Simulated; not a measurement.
# Cd4Te3Se: properties of a relaxed candidate, part 2 of 2

The task, for Cd4Te3Se: compute bands, density of states and charges, tighten the relaxation and compute its phonons.

DFT PBE, scalar-relativistic, plane waves, PAW. Earlier steps stand in the parts before.

**3. Relaxing to 0.001 eV/Å, on the response runs' mesh and smearing**

input.yaml

```yaml
crystal:
  lattice:
    - [4.6110131, 0.0, 0.0]
    - [0.0, 4.6110131, 0.0]
    - [0.0, 0.0, 12.9924062]
  atoms:
    - { symbol: Cd, position: [0.5, 0.0, 0.629734] }
    - { symbol: Cd, position: [0.0, 0.5, 0.888162] }
    - { symbol: Cd, position: [0.5, 0.0, 0.111838] }
    - { symbol: Cd, position: [0.0, 0.5, 0.370266] }
    - { symbol: Te, position: [0.5, 0.5, 0.240915] }
    - { symbol: Te, position: [0.0, 0.0, 0.5] }
    - { symbol: Te, position: [0.5, 0.5, 0.759085] }
    - { symbol: Se, position: [0.0, 0.0, 0.0] }
basis:
  ecutwfc: 420
kpoints:
  mp_grid: { grid: [8, 8, 4] }
hamiltonian:
  xc: pbe
scf:
  occupations: { method: fixed }
output:
  forces: true
  stress: true
  eigenvalues: true
  write_density: true
  write_potential: true
  elf: true
  volumetric_format: npy
relax:
  adjacent_minimum: "off"
  f_tol: 0.001
  max_steps: 60
  cell: { stress_tol: 0.01 }
```

Started as:

```
$ dft run input.yaml --threads 4 --pin off --max-ram 8192MiB --backend cpu --events-out ev --progress --plain --runs-dir out
```

The log of the run, shortened:

```text
Warning: RAYON_NUM_THREADS=4 ignored (pool sized by the plan → 4); use --threads N
[...]
Pseudopotentials: kind: paw
Pseudopotential: Cd, paw, valence charge 20, recommended cutoff 420 eV (normal), Cd.paw
Pseudopotential: Te, paw, valence charge 16, recommended cutoff 420 eV (normal), Te.paw
Pseudopotential: Se, paw, valence charge 16, recommended cutoff 420 eV (normal), Se.paw
Functional definition: PBE
[...]
Crystal: 8 atoms, lattice volume = 276.237 Å³
Basis set: ecut = 420 eV, 5419 PW (Γ), exchange–correlation on 64×64×180 points (8 copies of the dense FFT grid, shifted against one another)
Bands: 87, of which v1, the nominal top of the filled ones, is band 72 counted from 1 (71 counted from 0)
Symmetry: 8 space group operations
Space group: P-4m2 (ITA 115), of the structure as read, at distance tolerance 6.5e-5 Å
k-points: 45 of 256 (time reversal used)
[...]
        0.000000      -0.002276       0.000000
        0.000000       0.000000      -0.000576
  P = ⅓ Tr σ = -0.0017 GPa (-0.017 kbar)
--- Band table (eV; the first three rows and the last of 45) ---
[...]
--- Relaxed structure (1 steps of the walk, 1 accepted, 1 SCFs on fresh bases) ---
  F+E_penalty+E_count = -59430.74466333 eV   max|allowed force component| = 1.300e-4 eV/Å   (the final SCF, on the basis selected at the relaxed cell)
  cell:  # Å, volume = 276.2373 Å³
    - [4.6110131, 0.0, 0.0]
    - [0.0, 4.6110131, 0.0]
    - [0.0, 0.0, 12.9924062]
  atoms:
    - { symbol: Cd, position: [0.49999999999999994, 0.0, 0.629734] }
    - { symbol: Cd, position: [0.0, 0.49999999999999994, 0.888162] }
    - { symbol: Cd, position: [0.49999999999999994, 0.0, 0.111838] }
    - { symbol: Cd, position: [0.0, 0.49999999999999994, 0.370266] }
    - { symbol: Te, position: [0.49999999999999994, 0.49999999999999994, 0.240915] }
    - { symbol: Te, position: [0.0, 0.0, 0.5] }
    - { symbol: Te, position: [0.49999999999999994, 0.49999999999999994, 0.759085] }
    - { symbol: Se, position: [0.0, 0.0, 0.0] }
```

Run time: 2 min. Hardware: 4 threads of Arm Neoverse N1, shared host; peak memory 1.3 GiB.

Relaxation path:

| step | E - E(step 1) (eV/cell) | largest force component (eV/Å) | pressure (GPa) | volume (Å³) |
| --- | --- | --- | --- | --- |
| 1 | 0.0000 | 0.0001 | 0.00 | 276.24 |
| 2 | 0.0000 | 0.0001 | 0.00 | 276.24 |

Step 1 is the start. Step 2 repeats the geometry before it on a plane-wave basis chosen anew for that cell, so its energy need not be comparable with the rows above.

|  | before | after | change |
| --- | --- | --- | --- |
| a (Å) | 4.611 | 4.611 | 0.0 % |
| b (Å) | 4.611 | 4.611 | 0.0 % |
| c (Å) | 12.992 | 12.992 | 0.0 % |
| volume (Å³/atom) | 34.53 | 34.53 | 0.0 % |
| shortest distance (Å) | 2.725 | 2.725 | 0.0 % |
| space group (0.01 Å) | P-4m2 | P-4m2 | same |

The run keeps the 8 symmetry operations of the start, so it could not have lowered the symmetry.

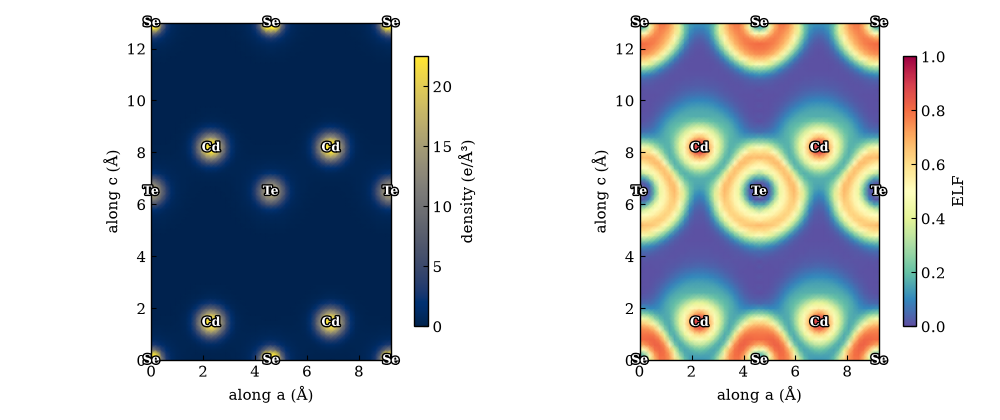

Density (left) and ELF (right) in a lattice plane of the grid's cell (edges 4.61 and 12.99 Å, at 0.000 of the third edge), which holds Cd and Te and Se. Only atoms in the plane are labelled; the density scale stops at 22.48 e/Å³. Both are smooth fields of the valence electrons: close to the nuclei they are not physical.

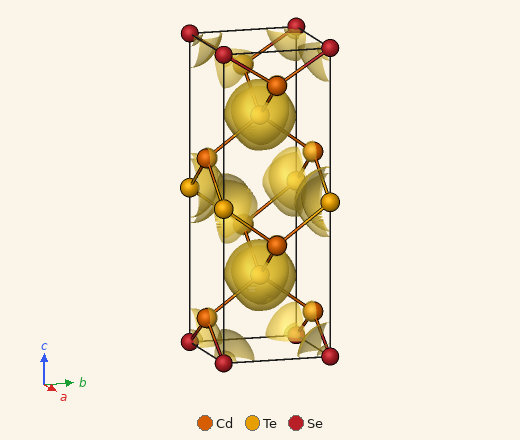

Surface of ELF = 0.63, drawn in one cell.

Outside the cores ELF peaks at 0.82 in the shell around Se, 0.8 Å from Se; 0.69 beside Te, off the lines to its neighbours, 1.3 Å from Te; 0.67 on the Te–Cd line, 1.3 Å from Te.

**4. Changing settings: dispersion d3bjatm**

Changes to input.yaml since step 3:

```diff
@@ -20,2 +20,3 @@
   xc: pbe
+  dispersion: d3bjatm
 scf:
@@ -24,12 +25,3 @@
   forces: true
+  eigenvalues: true
   stress: true
-  eigenvalues: true
-  write_density: true
-  write_potential: true
-  elf: true
-  volumetric_format: npy
-relax:
-  adjacent_minimum: "off"
-  f_tol: 0.001
-  max_steps: 60
-  cell: { stress_tol: 0.01 }
```

Started as:

```
$ dft run input.yaml --threads 4 --pin off --max-ram 8192MiB --backend cpu --events-out ev --progress --plain --runs-dir out
```

The log of the run, shortened:

```text
Warning: RAYON_NUM_THREADS=4 ignored (pool sized by the plan → 4); use --threads N
[...]
[... 5 set-up lines as earlier in the session ...]
[...]
Crystal: 8 atoms, lattice volume = 276.237 Å³
Basis set: ecut = 420 eV, 5419 PW (Γ), exchange–correlation on 64×64×180 points (8 copies of the dense FFT grid, shifted against one another)
Bands: 87, of which v1, the nominal top of the filled ones, is band 72 counted from 1 (71 counted from 0)
[... 2 set-up lines as earlier in the session ...]
k-points: 45 of 256 (time reversal used)
[...]
SCF iter   8: F=-59433.132064 eV  HF=-59433.132064 eV  |F-HF|=2.04e-8  |Δ(HF+E_count)|=   1.28e-7  Δρ=1.62e-6  dr2=9.76e-9  ethr=6.94e-11  ⟨swp⟩=12.1  Hψ=16925  notcnv=0
[...]
SCF converged after 8 iterations
Free energy (F): -59433.132064 eV
[...]
E sigma→0 (E₀):  -59433.132064 eV
Fermi energy:    6.684364 eV
[...]
--- Forces (eV/Å), atoms counted from 1 ---
  atom   1  Cd    -0.00000000     0.00000000    -0.00019000
  atom   2  Cd    -0.00000000    -0.00000000     0.00531866
  atom   3  Cd    -0.00000000    -0.00000000    -0.00531866
  atom   4  Cd    -0.00000000    -0.00000000     0.00019000
  atom   5  Te     0.00000000    -0.00000000    -0.00415981
  atom   6  Te     0.00000000     0.00000000    -0.00000000
  atom   7  Te     0.00000000     0.00000000     0.00415981
  atom   8  Se     0.00000000     0.00000000    -0.00000000
[...]
--- Stress (GPa, compression-positive) ---
       -1.566780       0.000000       0.000000
        0.000000      -1.566780       0.000000
        0.000000       0.000000      -1.568488
  P = ⅓ Tr σ = -1.5673 GPa (-15.673 kbar)
--- Band table (eV; the first three rows and the last of 45) ---
[...]
```

Wall time 42 s (4 threads of Arm Neoverse N1, shared host); peak memory 1.2 GiB.

| run | ending | energy change | pressure (GPa) | gap (eV) | force (eV/Å) | cycles | time |
| --- | --- | --- | --- | --- | --- | --- | --- |
| step 3 | converged | 0 | 0.0 | 0.48 | 0.00 | 15 | 2 min |
| variant | converged | -298.4 meV/atom (offset of the dispersion model) | -1.6 | 0.48 | 0.01 | 8 | 42 s |

Changing the dispersion term moves the energy by -298.4 meV/atom, and the pressure goes from 0.0 to -1.6 GPa. The dispersion term adds attraction between atoms and pulls the pressure down.

**5. Phonons on a q mesh**

Changes to input.yaml since step 3:

```diff
@@ -23,13 +23,15 @@
 output:
-  forces: true
-  stress: true
   eigenvalues: true
-  write_density: true
-  write_potential: true
-  elf: true
-  volumetric_format: npy
-relax:
-  adjacent_minimum: "off"
-  f_tol: 0.001
-  max_steps: 60
-  cell: { stress_tol: 0.01 }
+phonons:
+  method: dfpt
+  dielectric: true
+  rigid_motions: translations
+  eigenvectors: true
+  qmesh: [2, 2, 1]
+  temperatures: { t_max: 1000, t_step: 100 }
+  qpath:
+    path:
+      - [[0.0, 0.0, 0.0], [0.0, 0.5, 0.0], [0.5, 0.5, 0.0], [0.0, 0.0, 0.0], [0.0, 0.0, 0.5], [0.0, 0.5, 0.5], [0.5, 0.5, 0.5], [0.0, 0.0, 0.5]]
+      - [[0.0, 0.5, 0.0], [0.0, 0.5, 0.5]]
+      - [[0.5, 0.5, 0.0], [0.5, 0.5, 0.5]]
+    npoints: 8
```

Started as:

```
$ dft run input.yaml --threads 4 --pin off --max-ram 8192MiB --backend cpu --events-out ev --progress --plain --runs-dir out
```

The log of the run:

```text
Warning: phonons: the dynamical matrix that this run interpolates holds no multipole term above the dipole-dipole one, and a site of this crystal is no centre of inversion, so its interpolated transverse optical and acoustic branches and sound speeds can stay off near Gamma, and the density of states and the thermodynamics with them. What a run solves at a wave vector of phonons.qpoints, Gamma apart, where the deck admits one, is free of this, and under fd what a larger phonons.supercell samples
Warning: RAYON_NUM_THREADS=4 ignored (pool sized by the plan → 4); use --threads N
[... 10 set-up lines as earlier in the session ...]
Crystal: 8 atoms, lattice volume = 276.237 Å³
Basis set: ecut = 420 eV, 5419 PW (Γ), exchange–correlation on 64×64×180 points (8 copies of the dense FFT grid, shifted against one another)
Bands: 87, of which v1, the nominal top of the filled ones, is band 72 counted from 1 (71 counted from 0)
[... 1 set-up line as earlier in the session ...]
k-points: 132 of 256 (irreducible under 1 space group operation, time reversal used)
[... 10 set-up lines as earlier in the session ...]
SCF iter   1: F=—  HF=-59430.745731 eV  |F-HF|=—  |Δ(HF+E_count)|=         —  Δρ=1.42e-3  dr2=1.43e-2  ethr=1.77e-3  ⟨swp⟩=5.0  Hψ=34768  notcnv=0  defer=1658
preconditioner: auto → Resta (q_TF=auto, 2.448 Å⁻¹)  ε∞=3.9  [insulator: Δε(μ)=0.464 eV  Ē_g=11.179 eV  n_scr=74 (ndim 8)  ℏωp=19.0 eV  f_vac=0.209  ε∞_Penn≈3.9]
SCF iter   2: F=—  HF=-59430.744437 eV  |F-HF|=—  |Δ(HF+E_count)|=   1.29e-3  Δρ=7.21e-4  dr2=3.27e-3  ethr=9.90e-6  ⟨swp⟩=2.8  Hψ=18577  notcnv=0  defer=1713
SCF iter   3: F=—  HF=-59430.744333 eV  |F-HF|=—  |Δ(HF+E_count)|=   1.04e-4  Δρ=2.51e-4  dr2=2.66e-4  ethr=2.27e-6  ⟨swp⟩=2.0  Hψ=15127  notcnv=0  defer=1713
SCF iter   4: F=—  HF=-59430.744453 eV  |F-HF|=—  |Δ(HF+E_count)|=   1.20e-4  Δρ=1.05e-4  dr2=5.86e-5  ethr=1.85e-7  ⟨swp⟩=2.0  Hψ=15018  notcnv=0  defer=1714
SCF iter   5: F=—  HF=-59430.744526 eV  |F-HF|=—  |Δ(HF+E_count)|=   7.34e-5  Δρ=3.03e-5  dr2=4.96e-6  ethr=4.07e-8  ⟨swp⟩=2.0  Hψ=15000  notcnv=0  defer=1430
SCF iter   6: F=—  HF=-59430.744662 eV  |F-HF|=—  |Δ(HF+E_count)|=   1.36e-4  Δρ=1.37e-5  dr2=7.82e-7  ethr=3.44e-9  ⟨swp⟩=2.0  Hψ=14992  notcnv=0  defer=1247
SCF iter   7: F=—  HF=-59430.744663 eV  |F-HF|=—  |Δ(HF+E_count)|=   9.03e-7  Δρ=6.69e-6  dr2=1.43e-7  ethr=5.43e-10  ⟨swp⟩=2.0  Hψ=18135  notcnv=0  defer=1249
SCF iter   8: F=—  HF=-59430.744663 eV  |F-HF|=—  |Δ(HF+E_count)|=   1.27e-7  Δρ=1.61e-6  dr2=9.63e-9  ethr=9.92e-11  ⟨swp⟩=2.0  Hψ=17632  notcnv=0  defer=1250
SCF iter   9: F=—  HF=-59430.744663 eV  |F-HF|=—  |Δ(HF+E_count)|=   2.35e-8  Δρ=4.78e-7  dr2=1.27e-9  ethr=6.69e-12  ⟨swp⟩=2.0  Hψ=17632  notcnv=0  defer=1250
SCF iter  10: F=—  HF=-59430.744663 eV  |F-HF|=—  |Δ(HF+E_count)|=   2.62e-9  Δρ=2.13e-7  dr2=2.93e-10  ethr=1.00e-12  ⟨swp⟩=2.0  Hψ=17632  notcnv=0  defer=1251
SCF iter  11: F=-59430.744663 eV  HF=-59430.744663 eV  |F-HF|=2.91e-11  |Δ(HF+E_count)|=  4.07e-10  Δρ=7.92e-8  dr2=2.30e-11  ethr=1.00e-12  ⟨swp⟩=15.6  Hψ=77795  notcnv=0
SCF 1 converged in 11 iterations: F = -59430.744663 eV  dr2 = 2.30e-11
DFPT response loops at Γ: preconditioner auto → none (the input reference at scf.mixing.eps_inf says where Resta's filter doesn't serve); β = 0.50; Broyden in place of MSR1
the response loops of the zone centre start from zero, take more passes and end by a threshold: the memory limit or budget leaves too little room for the subspace of the ground state's own states beside the solves, or none could be made (phonons.method)
```

Wall time 74 min (4 threads of Arm Neoverse N1, shared host).

The run hit its time limit, so its numbers aren't used.

**6. Zone-centre modes**

Changes to input.yaml since step 5:

```diff
@@ -29,9 +29 @@
   eigenvectors: true
-  qmesh: [2, 2, 1]
-  temperatures: { t_max: 1000, t_step: 100 }
-  qpath:
-    path:
-      - [[0.0, 0.0, 0.0], [0.0, 0.5, 0.0], [0.5, 0.5, 0.0], [0.0, 0.0, 0.0], [0.0, 0.0, 0.5], [0.0, 0.5, 0.5], [0.5, 0.5, 0.5], [0.0, 0.0, 0.5]]
-      - [[0.0, 0.5, 0.0], [0.0, 0.5, 0.5]]
-      - [[0.5, 0.5, 0.0], [0.5, 0.5, 0.5]]
-    npoints: 8
```

Started as:

```
$ dft run input.yaml --threads 4 --pin off --max-ram 8192MiB --backend cpu --events-out ev --progress --plain --runs-dir out
```

The log of the run:

```text
Warning: RAYON_NUM_THREADS=4 ignored (pool sized by the plan → 4); use --threads N
[... 10 set-up lines as earlier in the session ...]
Crystal: 8 atoms, lattice volume = 276.237 Å³
Basis set: ecut = 420 eV, 5419 PW (Γ), exchange–correlation on 64×64×180 points (8 copies of the dense FFT grid, shifted against one another)
Bands: 87, of which v1, the nominal top of the filled ones, is band 72 counted from 1 (71 counted from 0)
[... 1 set-up line as earlier in the session ...]
k-points: 132 of 256 (irreducible under 1 space group operation, time reversal used)
[... 10 set-up lines as earlier in the session ...]
SCF iter   1: F=—  HF=-59430.745731 eV  |F-HF|=—  |Δ(HF+E_count)|=         —  Δρ=1.42e-3  dr2=1.43e-2  ethr=1.77e-3  ⟨swp⟩=5.0  Hψ=34768  notcnv=0  defer=1658
preconditioner: auto → Resta (q_TF=auto, 2.448 Å⁻¹)  ε∞=3.9  [insulator: Δε(μ)=0.464 eV  Ē_g=11.179 eV  n_scr=74 (ndim 8)  ℏωp=19.0 eV  f_vac=0.209  ε∞_Penn≈3.9]
SCF iter   2: F=—  HF=-59430.744437 eV  |F-HF|=—  |Δ(HF+E_count)|=   1.29e-3  Δρ=7.21e-4  dr2=3.27e-3  ethr=9.90e-6  ⟨swp⟩=2.8  Hψ=18577  notcnv=0  defer=1713
SCF iter   3: F=—  HF=-59430.744333 eV  |F-HF|=—  |Δ(HF+E_count)|=   1.04e-4  Δρ=2.51e-4  dr2=2.66e-4  ethr=2.27e-6  ⟨swp⟩=2.0  Hψ=15127  notcnv=0  defer=1713
SCF iter   4: F=—  HF=-59430.744453 eV  |F-HF|=—  |Δ(HF+E_count)|=   1.20e-4  Δρ=1.05e-4  dr2=5.86e-5  ethr=1.85e-7  ⟨swp⟩=2.0  Hψ=15018  notcnv=0  defer=1714
SCF iter   5: F=—  HF=-59430.744526 eV  |F-HF|=—  |Δ(HF+E_count)|=   7.34e-5  Δρ=3.03e-5  dr2=4.96e-6  ethr=4.07e-8  ⟨swp⟩=2.0  Hψ=15000  notcnv=0  defer=1430
SCF iter   6: F=—  HF=-59430.744662 eV  |F-HF|=—  |Δ(HF+E_count)|=   1.36e-4  Δρ=1.37e-5  dr2=7.82e-7  ethr=3.44e-9  ⟨swp⟩=2.0  Hψ=14992  notcnv=0  defer=1247
SCF iter   7: F=—  HF=-59430.744663 eV  |F-HF|=—  |Δ(HF+E_count)|=   9.03e-7  Δρ=6.69e-6  dr2=1.43e-7  ethr=5.43e-10  ⟨swp⟩=2.0  Hψ=18135  notcnv=0  defer=1249
SCF iter   8: F=—  HF=-59430.744663 eV  |F-HF|=—  |Δ(HF+E_count)|=   1.27e-7  Δρ=1.61e-6  dr2=9.63e-9  ethr=9.92e-11  ⟨swp⟩=2.0  Hψ=17632  notcnv=0  defer=1250
SCF iter   9: F=—  HF=-59430.744663 eV  |F-HF|=—  |Δ(HF+E_count)|=   2.35e-8  Δρ=4.78e-7  dr2=1.27e-9  ethr=6.69e-12  ⟨swp⟩=2.0  Hψ=17632  notcnv=0  defer=1250
SCF iter  10: F=—  HF=-59430.744663 eV  |F-HF|=—  |Δ(HF+E_count)|=   2.62e-9  Δρ=2.13e-7  dr2=2.93e-10  ethr=1.00e-12  ⟨swp⟩=2.0  Hψ=17632  notcnv=0  defer=1251
SCF iter  11: F=-59430.744663 eV  HF=-59430.744663 eV  |F-HF|=2.91e-11  |Δ(HF+E_count)|=  4.07e-10  Δρ=7.92e-8  dr2=2.30e-11  ethr=1.00e-12  ⟨swp⟩=15.6  Hψ=77795  notcnv=0
SCF 1 converged in 11 iterations: F = -59430.744663 eV  dr2 = 2.30e-11
DFPT response loops at Γ: preconditioner auto → none (the input reference at scf.mixing.eps_inf says where Resta's filter doesn't serve); β = 0.50; Broyden in place of MSR1
the response loops of the zone centre start from zero, take more passes and end by a threshold: the memory limit or budget leaves too little room for the subspace of the ground state's own states beside the solves, or none could be made (phonons.method)
```

Wall time 25 min (4 threads of Arm Neoverse N1, shared host).

The run hit its time limit, so its numbers aren't used.

**7. Summary of results**

The summary covers parts 1 to 2.

```
     quantity                                    value
          gap              0.48 eV, direct on the path
Bader charges  Cd +0.52 to +0.62, Te -0.52, Se -0.73 e
```

**Reading.** It has a gap of 0.48 eV, with the valence top at Γ and the conduction bottom at Γ on the path. Of the projected weight, the top eV of the valence band is Te 5p (81 %), and the lowest eV of the conduction band Cd 5s (54 %) and Te 5p (24 %). By Bader's charges (0.7 e at most) the bonding is polar. Spin-orbit coupling is left out, which matters for the bands of Te.
